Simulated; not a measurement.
# Dielectric screening across GaN (10-10), 4 units

GaN (10-10), 4 units in a weak electric field along the normal (PBE in the unnamed code), with the atoms held in place. The curve is the change of the local field over that of the applied one, averaged over planes and then over 2.8 Å along z; ticks mark the 8 atomic layers.

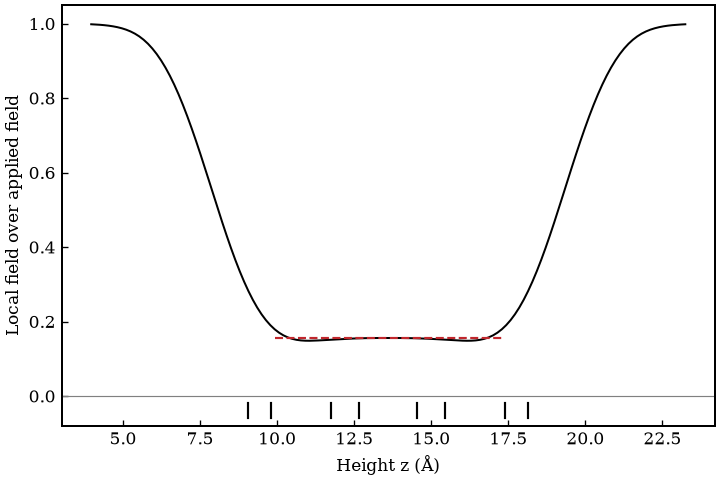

At the edges of the plot the field comes close to the applied one. In the middle it averages 0.15 of the applied field (dashed), whose inverse, about 6.5, is a rough figure for the permittivity of the interior across the layers, from the electrons alone since the atoms are held. Whether such a sheet can be made isn't tested here.

Unless a measurement is named, the values are calculated.

Wall times in the study that this comes from, which may hold more runs than are used here (unnamed code, SCF, PBE, GaN, 16 atoms, k-mesh 8×6×1, cutoff 420 eV): 2 runs, 48 s each, on 4 threads of Arm Neoverse V1, shared host.
